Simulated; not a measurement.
# Dielectric response of NaF (110) films, part 3 of 5

Wanted: ε of rocksalt NaF (110) by finite fields on slabs, and the band edges against the vacuum where run.

Plane-wave DFT, PBEsol, built-in PAW.

So far, gap on the k-mesh (eV): step 2 (relaxation, 10 atoms, units 5) 4.96; step 4 (applied field, field 0.1 V/Å) 4.60; step 5 (applied field, field -0.1 V/Å) 4.60; step 7 (field 0.05 V/Å, other threshold, other force threshold) 4.92; step 8 (field -0.05 V/Å, other threshold, other force threshold) 4.92.

**10. Relaxing the film, 16 atoms, units 8**

This step: plane-wave DFT, PBEsol, built-in PAW.

System of this step: NaF (110), 8 units. The cell holds 16 atoms: 8 Na and 8 F. Its edges and angles: a = 3.274 Å, b = 4.630 Å, c = 29.459 Å, α = 90.0°, β = 90.0°, γ = 90.0°. It derives from NaF (rocksalt NaF). Vacuum lies along c.

The next thickness, treated alike, so that differences show the interior and the faces cancel.

input.yaml

```yaml
crystal:
  lattice:
    - [3.2739044, 0.0, 0.0]
    - [0.0, 4.63, 0.0]
    - [0.0, 0.0, 29.4586653891]
  atoms:
    - { symbol: Na, position: [0.5, 0.5, 0.3055128222] }
    - { symbol: F, position: [0.5, 0.0, 0.3055128222] }
    - { symbol: Na, position: [0.0, 0.0, 0.3610805873] }
    - { symbol: F, position: [0.0, 0.5, 0.3610805873] }
    - { symbol: Na, position: [0.5, 0.5, 0.4166483524] }
    - { symbol: F, position: [0.5, 0.0, 0.4166483524] }
    - { symbol: Na, position: [0.0, 0.0, 0.4722161175] }
    - { symbol: F, position: [0.0, 0.5, 0.4722161175] }
    - { symbol: Na, position: [0.5, 0.5, 0.5277838825] }
    - { symbol: F, position: [0.5, 0.0, 0.5277838825] }
    - { symbol: Na, position: [0.0, 0.0, 0.5833516476] }
    - { symbol: F, position: [0.0, 0.5, 0.5833516476] }
    - { symbol: Na, position: [0.5, 0.5, 0.6389194127] }
    - { symbol: F, position: [0.5, 0.0, 0.6389194127] }
    - { symbol: Na, position: [0.0, 0.0, 0.6944871778] }
    - { symbol: F, position: [0.0, 0.5, 0.6944871778] }
kpoints:
  mp_grid: { grid: [8, 6, 1] }
hamiltonian:
  xc: pbesol
scf:
  occupations: { method: fixed }
  convergence: { dr2_threshold: 1.0e-09 }
efield:
  axis: 3
  dipole_correction: true
  ramp_position: 0.97
  ramp_width: 0.06
relax:
  f_tol: 0.003
  max_steps: 100
output:
  write_potential: true
  write_density: true
  volumetric_format: npy
```

Command:

```sh
dft run input.yaml --threads 4 --pin off --max-ram 12288MiB --backend cpu --events-out ev --progress --plain --runs-dir out
```

Numbers of over 12 decimals in the logs are rounded to 6 here.

Log:

```text
[...]
Crystal: 16 atoms, lattice volume = 446.540 Å³
Basis set: ecut = 420 eV, 8803 PW (Γ), exchange–correlation on 48×64×400 points (8 copies of the dense FFT grid, shifted against one another)
Bands: 80, of which v1, the nominal top of the filled ones, is band 64 counted from 1 (63 counted from 0)
Symmetry: 4 space group operations
k-points: 20 of 48
[...]
- { symbol: F, position: [0.5, 0, 0.527778] }
    - { symbol: Na, position: [2.627833284701483e-19, 0, 0.582826] }
    - { symbol: F, position: [0, 0.500000, 0.583203] }
    - { symbol: Na, position: [0.5, 0.500000, 0.640368] }
    - { symbol: F, position: [0.5, 0, 0.639522] }
    - { symbol: Na, position: [1.8381558418104845e-18, 0, 0.690807] }
    - { symbol: F, position: [1.041875235179567e-18, 0.500000, 0.692401] }
[key lines of the parts left out:]
SCF converged after 6 iterations
Free energy (F): -18230.140800 eV
Fermi energy:    -2.741653 eV
Dipole field:    D = 0.000000 V/Å  (p = 0.000000 e·Å, saw-weighted, corrected)
Work function:   Φ+ = 6.2488 eV   Φ− = 6.2488 eV
```

It took 77 s on 4 threads of Arm Neoverse V1, shared host; peak memory 1.2 GiB.

The steps of the relaxation:

```
step  energy less that of the first step (eV)  largest force component (eV/Å)
   1                                   0.0000                          0.3265
   2                                  -0.0321                          0.1829
   3                                  -0.0582                          0.0356
   4                                  -0.0592                          0.0080
   5                                  -0.0592                          0.0022
```

The run keeps the 4 symmetry operations that it works with, so distortions that break them were not tested.

The atoms that moved most (Å):

```
atom     dx     dy      dz  length
Na15  0.000  0.000  -0.108   0.108
 Na1  0.000  0.000   0.108   0.108
 F16  0.000  0.000  -0.061   0.061
  F2  0.000  0.000   0.061   0.061
 Na3  0.000  0.000  -0.043   0.043
Na13  0.000  0.000   0.043   0.043
  F4  0.000  0.000  -0.018   0.018
 F14  0.000  0.000   0.018   0.018
```

The relaxation took 5 steps and lowered the energy by 0.059 eV; the largest force on the free atoms ends at 0.0022 eV/Å.

The gap is 5.03 eV, with the valence edge 6.25 eV and the conduction edge 1.22 eV under the upper vacuum level.

**11. Single point on the relaxed film, 16 atoms, units 8**

The next thickness, treated alike, so that differences show the interior and the faces cancel.

input.yaml

```yaml
crystal:
  lattice:
    - [3.2739044, 0.0, 0.0]
    - [0.0, 4.63, 0.0]
    - [0.0, 0.0, 29.4586653891]
  atoms:
    - { symbol: Na, position: [0.5, 0.5, 0.3091928829] }
    - { symbol: F, position: [0.5, 0.0, 0.3075986975] }
    - { symbol: Na, position: [0.0, 0.0, 0.3596319017] }
    - { symbol: F, position: [0.0, 0.5, 0.3604777851] }
    - { symbol: Na, position: [0.5, 0.5, 0.4171744556] }
    - { symbol: F, position: [0.5, 0.0, 0.4167967015] }
    - { symbol: Na, position: [0.0, 0.0, 0.4719817766] }
    - { symbol: F, position: [0.0, 0.5, 0.4722217086] }
    - { symbol: Na, position: [0.5, 0.5, 0.5280182239] }
    - { symbol: F, position: [0.5, 0.0, 0.527778292] }
    - { symbol: Na, position: [0.0, 0.0, 0.5828255449] }
    - { symbol: F, position: [0.0, 0.5, 0.5832032981] }
    - { symbol: Na, position: [0.5, 0.5, 0.6403680981] }
    - { symbol: F, position: [0.5, 0.0, 0.6395222144] }
    - { symbol: Na, position: [0.0, 0.0, 0.6908071168] }
    - { symbol: F, position: [0.0, 0.5, 0.6924013022] }
kpoints:
  mp_grid: { grid: [8, 6, 1] }
hamiltonian:
  xc: pbesol
scf:
  occupations: { method: fixed }
  convergence: { dr2_threshold: 1.0e-09 }
efield:
  axis: 3
  dipole_correction: true
  ramp_position: 0.97
  ramp_width: 0.06
output:
  eigenvalues: true
  write_potential: true
  write_density: true
  volumetric_format: npy
  elf: true
```

Log:

```text
[...]
Crystal: 16 atoms, lattice volume = 446.540 Å³
Basis set: ecut = 420 eV, 8803 PW (Γ)
Bands: 80, of which v1, the nominal top of the filled ones, is band 64 counted from 1 (63 counted from 0)
Symmetry: 4 space group operations
k-points: 20 of 48
[...]
k-point 1: bands = [... 60 lower, -3.1558, -3.1452, -2.7468, -2.7468, 2.5301, 2.5689, 3.5025, 3.8356, ... 12 higher]
  k-point 2: bands = [... 60 lower, -3.1280, -3.1267, -2.7561, -2.7561, 3.1635, 3.1787, 4.2412, 4.4427, ... 12 higher]
  k-point 19: bands = [... 60 lower, -3.3618, -3.3618, -3.0617, -3.0617, 6.1741, 6.1741, 7.3198, 7.3198, ... 12 higher]
[key lines of the parts left out:]
SCF converged after 9 iterations
Free energy (F): -18230.142889 eV
Fermi energy:    -2.742091 eV
Dipole field:    D = 0.000000 V/Å  (p = 0.000000 e·Å, saw-weighted, corrected)
Work function:   Φ+ = 6.2493 eV   Φ− = 6.2493 eV
```

It took 26 s on 4 threads; peak memory 1.4 GiB.

The gap is 5.03 eV, with the valence edge 6.25 eV and the conduction edge 1.22 eV under the upper vacuum level.

**12. Atoms held, 16 atoms, units 8, field 0.1 V/Å**

input.yaml: that of step 11 with these lines changed.

```diff
@@ -28,3 +28,3 @@
   occupations: { method: fixed }
-  convergence: { dr2_threshold: 1.0e-09 }
+  convergence: { dr2_threshold: 1.0e-10 }
 efield:
@@ -34,4 +34,4 @@
   ramp_width: 0.06
+  amplitude: 0.1
 output:
-  eigenvalues: true
   write_potential: true
@@ -39,2 +39 @@
   volumetric_format: npy
-  elf: true
```

Log:

```text
[...]
Crystal: 16 atoms, lattice volume = 446.540 Å³
Basis set: ecut = 420 eV, 8803 PW (Γ)
Bands: 80, of which v1, the nominal top of the filled ones, is band 64 counted from 1 (63 counted from 0)
Symmetry: 4 space group operations
k-points: 20 of 48
[...]
k-point 0: bands = [... 60 lower, -3.0403, -2.9840, -2.8897, -2.4447, 1.9143, 2.6670, 2.9958, 3.3564, ... 12 higher]
  k-point 1: bands = [... 60 lower, -3.0507, -3.0452, -2.8686, -2.4491, 2.1417, 2.9219, 3.2167, 3.6028, ... 12 higher]
  k-point 2: bands = [... 60 lower, -3.1493, -3.0550, -2.8405, -2.4580, 2.7464, 3.5709, 3.8356, 4.3220, ... 12 higher]
  k-point 19: bands = [... 60 lower, -3.3514, -3.1145, -3.0699, -2.7690, 5.8242, 6.5162, 6.8766, 7.4140, ... 12 higher]
[key lines of the parts left out:]
SCF converged after 12 iterations
Free energy (F): -18230.145636 eV
Fermi energy:    -2.444657 eV
Dipole field:    D = 0.022259 V/Å  (p = 0.054930 e·Å, saw-weighted, corrected)
```

Wall time 29 s (4 threads); peak memory 1.4 GiB; 1.9 min of CPU time.

The dipole is 0.0549 e·Å, and the gap on the mesh 4.359 eV.

**13. Atoms held, 16 atoms, units 8, field -0.1 V/Å**

input.yaml: that of step 12 with these lines changed.

```diff
@@ -34,3 +34,3 @@
   ramp_width: 0.06
-  amplitude: 0.1
+  amplitude: -0.1
 output:
```

Log:

```text
[...]
Crystal: 16 atoms, lattice volume = 446.540 Å³
Basis set: ecut = 420 eV, 8803 PW (Γ)
Bands: 80, of which v1, the nominal top of the filled ones, is band 64 counted from 1 (63 counted from 0)
Symmetry: 4 space group operations
k-points: 20 of 48
[...]
k-point 0: bands = [... 60 lower, -3.0403, -2.9840, -2.8897, -2.4447, 1.9143, 2.6670, 2.9958, 3.3564, ... 12 higher]
  k-point 1: bands = [... 60 lower, -3.0507, -3.0452, -2.8686, -2.4491, 2.1417, 2.9219, 3.2167, 3.6028, ... 12 higher]
  k-point 2: bands = [... 60 lower, -3.1493, -3.0550, -2.8405, -2.4580, 2.7464, 3.5709, 3.8355, 4.3220, ... 12 higher]
  k-point 19: bands = [... 60 lower, -3.3514, -3.1145, -3.0699, -2.7690, 5.8242, 6.5162, 6.8766, 7.4140, ... 12 higher]
[key lines of the parts left out:]
SCF converged after 12 iterations
Free energy (F): -18230.145636 eV
Fermi energy:    -2.444657 eV
Dipole field:    D = -0.022259 V/Å  (p = -0.054930 e·Å, saw-weighted, corrected)
```

Elapsed: 29 s, on 4 threads; peak memory 1.4 GiB; 1.9 min of CPU time.

The dipole is -0.0549 e·Å, and the gap on the mesh 4.359 eV.

**14. Response with the atoms held, 16 atoms, units 8**

This step: plane-wave DFT, PBEsol, built-in PAW; response to a field along the normal, atoms held.

Local field over the applied field, running mean. From the potentials at -0.1 and 0.1 V/Å; running mean over 1.637 Å, taken twice. Table of local field over applied field by z:

```
z (Å)  local field over applied field
    6                           0.991
    8                           0.755
   10                           0.493
   12                           0.531
   14                           0.527
   16                           0.526
   18                           0.532
   20                           0.500
   22                           0.871
   24                           0.997
```

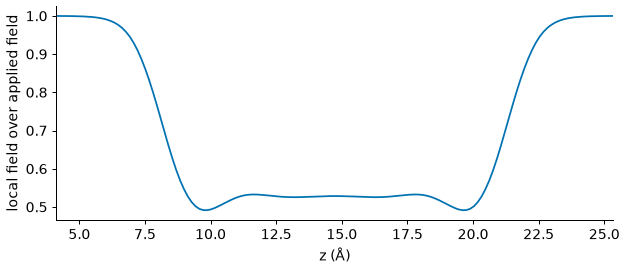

Local field over applied field, plotted against z.

The induced dipole is that of a conductor 6.56 Å thick.

**15. Relaxation, 24 atoms, units 12**

This step: plane-wave DFT, PBEsol, built-in PAW.

System of this step: NaF (110), 12 units. The cell holds 24 atoms: 12 Na and 12 F. Its edges and angles: a = 3.274 Å, b = 4.630 Å, c = 36.006 Å, α = 90.0°, β = 90.0°, γ = 90.0°. It derives from NaF (rocksalt NaF). Vacuum lies along c.

The next thickness, treated alike, so that differences show the interior and the faces cancel.

input.yaml

```yaml
crystal:
  lattice:
    - [3.2739044, 0.0, 0.0]
    - [0.0, 4.63, 0.0]
    - [0.0, 0.0, 36.0064741829]
  atoms:
    - { symbol: Na, position: [0.5, 0.5, 0.2499550485] }
    - { symbol: F, position: [0.5, 0.0, 0.2499550485] }
    - { symbol: Na, position: [0.0, 0.0, 0.2954177669] }
    - { symbol: F, position: [0.0, 0.5, 0.2954177669] }
    - { symbol: Na, position: [0.5, 0.5, 0.3408804854] }
    - { symbol: F, position: [0.5, 0.0, 0.3408804854] }
    - { symbol: Na, position: [0.0, 0.0, 0.3863432039] }
    - { symbol: F, position: [0.0, 0.5, 0.3863432039] }
    - { symbol: Na, position: [0.5, 0.5, 0.4318059223] }
    - { symbol: F, position: [0.5, 0.0, 0.4318059223] }
    - { symbol: Na, position: [0.0, 0.0, 0.4772686408] }
    - { symbol: F, position: [0.0, 0.5, 0.4772686408] }
    - { symbol: Na, position: [0.5, 0.5, 0.5227313592] }
    - { symbol: F, position: [0.5, 0.0, 0.5227313592] }
    - { symbol: Na, position: [0.0, 0.0, 0.5681940777] }
    - { symbol: F, position: [0.0, 0.5, 0.5681940777] }
    - { symbol: Na, position: [0.5, 0.5, 0.6136567961] }
    - { symbol: F, position: [0.5, 0.0, 0.6136567961] }
    - { symbol: Na, position: [0.0, 0.0, 0.6591195146] }
    - { symbol: F, position: [0.0, 0.5, 0.6591195146] }
    - { symbol: Na, position: [0.5, 0.5, 0.7045822331] }
    - { symbol: F, position: [0.5, 0.0, 0.7045822331] }
    - { symbol: Na, position: [0.0, 0.0, 0.7500449515] }
    - { symbol: F, position: [0.0, 0.5, 0.7500449515] }
kpoints:
  mp_grid: { grid: [8, 6, 1] }
hamiltonian:
  xc: pbesol
scf:
  occupations: { method: fixed }
  convergence: { dr2_threshold: 1.0e-09 }
efield:
  axis: 3
  dipole_correction: true
  ramp_position: 0.97
  ramp_width: 0.06
relax:
  f_tol: 0.003
  max_steps: 100
output:
  write_potential: true
  write_density: true
  volumetric_format: npy
```

Log:

```text
[...]
Crystal: 24 atoms, lattice volume = 545.793 Å³
Basis set: ecut = 420 eV, 10769 PW (Γ), exchange–correlation on 48×64×486 points (8 copies of the dense FFT grid, shifted against one another)
Bands: 120, of which v1, the nominal top of the filled ones, is band 96 counted from 1 (95 counted from 0)
Symmetry: 4 space group operations
k-points: 20 of 48
[...]
- { symbol: Na, position: [0.5, 0.5, 0.613759] }
    - { symbol: F, position: [0.5, 0.0, 0.613620] }
    - { symbol: Na, position: [0.0, 0.0, 0.658675] }
    - { symbol: F, position: [0.0, 0.5, 0.658955] }
    - { symbol: Na, position: [0.5, 0.5, 0.705724] }
    - { symbol: F, position: [0.5, 0.0, 0.705041] }
    - { symbol: Na, position: [0.0, 0.0, 0.746995] }
    - { symbol: F, position: [0.0, 0.5, 0.748312] }
[key lines of the parts left out:]
SCF converged after 6 iterations
Free energy (F): -27345.829903 eV
Fermi energy:    -1.946760 eV
Dipole field:    D = -0.000000 V/Å  (p = -0.000000 e·Å, saw-weighted, corrected)
Work function:   Φ+ = 6.2501 eV   Φ− = 6.2502 eV
```

Elapsed: 2.9 min, on 4 threads; peak memory 1.8 GiB; 12 min of CPU time.

Relaxation path:

```
step  energy less that of the first step (eV)  largest force component (eV/Å)
   1                                   0.0000                          0.3265
   2                                  -0.0321                          0.1829
   3                                  -0.0582                          0.0349
   4                                  -0.0591                          0.0073
   5                                  -0.0591                          0.0007
```

The run keeps the 4 symmetry operations that it works with, so distortions that break them were not tested.

The atoms that moved most (Å):

```
atom     dx     dy      dz  length
 Na1  0.000  0.000   0.110   0.110
Na23  0.000  0.000  -0.110   0.110
  F2  0.000  0.000   0.062   0.062
 F24  0.000  0.000  -0.062   0.062
Na21  0.000  0.000   0.041   0.041
 Na3  0.000  0.000  -0.041   0.041
  F4  0.000  0.000  -0.017   0.017
 F22  0.000  0.000   0.017   0.017
```

Running mean over 1.637 Å of the planar mean; the ramp of the sawtooth is left out. Table of electron's electrostatic potential energy less the highest filled level by z:

```
z (Å)  electron's electrostatic potential energy less the highest filled level (eV)
    4                                                                          6.25
    6                                                                          6.25
    8                                                                          4.81
   10                                                                        -0.196
   12                                                                         0.538
   14                                                                         0.449
   16                                                                         0.446
   18                                                                         0.456
   20                                                                         0.446
   22                                                                         0.449
   24                                                                         0.536
   26                                                                        -0.192
   28                                                                          4.78
   30                                                                          6.25
   32                                                                          6.25
```

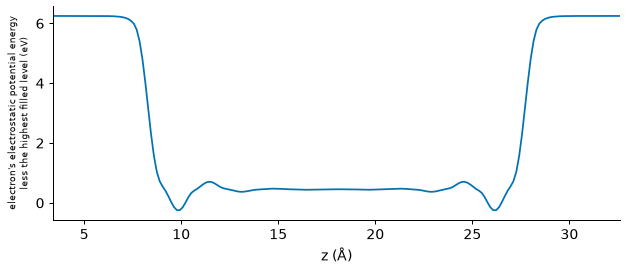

Electron's electrostatic potential energy less the highest filled level, plotted against z.

The relaxation took 5 steps and lowered the energy by 0.059 eV; the largest force on the free atoms ends at 6.5e-4 eV/Å.

The gap is 5.05 eV, with the valence edge 6.25 eV and the conduction edge 1.20 eV under the upper vacuum level.

**16. Comparing the runs**

Times are for 4 threads of Arm Neoverse V1, shared host. The series side by side:

```
no.  units  gap by band count (eV)  ionisation energy, upper face (eV)  electron affinity, upper face (eV)     time  memory (GiB)
  1      5                   4.958                               6.233                               1.274     35 s          0.83
  2      8                   5.029                               6.249                               1.220     77 s           1.2
  3     12                   5.049                               6.250                               1.201  2.9 min           1.8
```

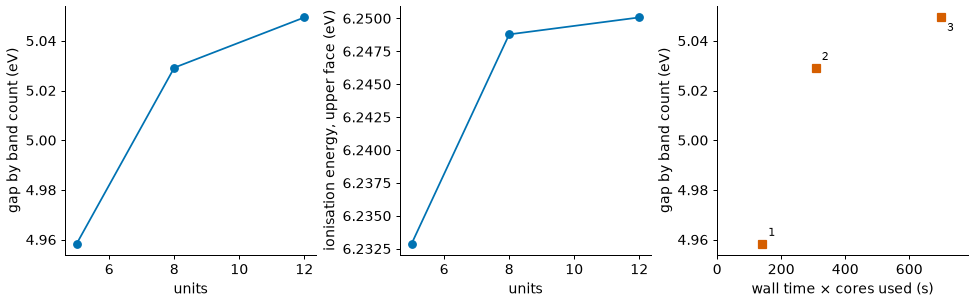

The series as plots; the last panel sets the first result against cost, with the runs numbered as in the table.

The valence density, planar mean (5) oscillates, so the rows of the table below give means over windows of 1.57 Å about each position, cut where the curve ends. Its maxima inside the range that stand out by 2 % of the span (Å: e/Å³): 9.1: 1.32, 10.6: 1.34, 12.3: 1.34, 13.9: 1.34, 15.4: 1.32. Its minima: 9.8: 0.186, 11.5: 0.139, 13.1: 0.139, 14.7: 0.186.

The runs together. Table of valence density, planar mean by z; means over each step:

```
z (Å)  5 (e/Å³)  8 (e/Å³)  12 (e/Å³)
 5.49    2.4e-5    2.4e-5     2.4e-5
 7.06   0.00288   0.00291    0.00294
 8.63     0.568     0.568      0.561
10.20     0.689     0.692      0.692
11.77     0.630     0.621      0.625
13.34     0.611     0.635      0.641
14.91     0.703     0.619      0.630
16.48     0.157     0.629      0.626
18.05    4.6e-4     0.584      0.622
19.62    4.7e-6     0.717      0.624
21.19         0     0.305      0.620
22.76         0    8.6e-4      0.637
24.33         0    1.4e-5      0.828
```

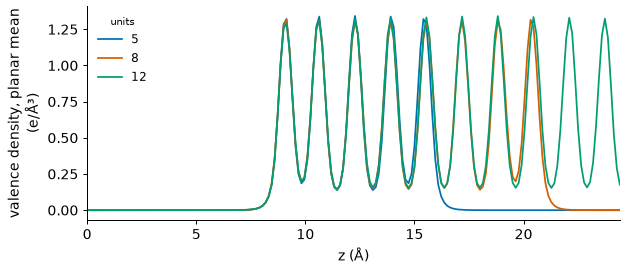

Valence density, planar mean against z.

(Part 3 of 5 ends here.)

[Logs are printed without paths, hosts, clocks, repeated set-up lines and the standing remarks that a program may print on its own settings, such as how far it seeks lower states.]

[Hosts, paths, dates, database ids (printed as entryN), source tags and the programs' standing remarks are cut or masked in the printed files.]

[Maps of the electrostatic potential energy from the program leave out the sawtooth potential of an applied field or a dipole correction, so their vacuum need not be flat; planar profiles and work functions include it.]
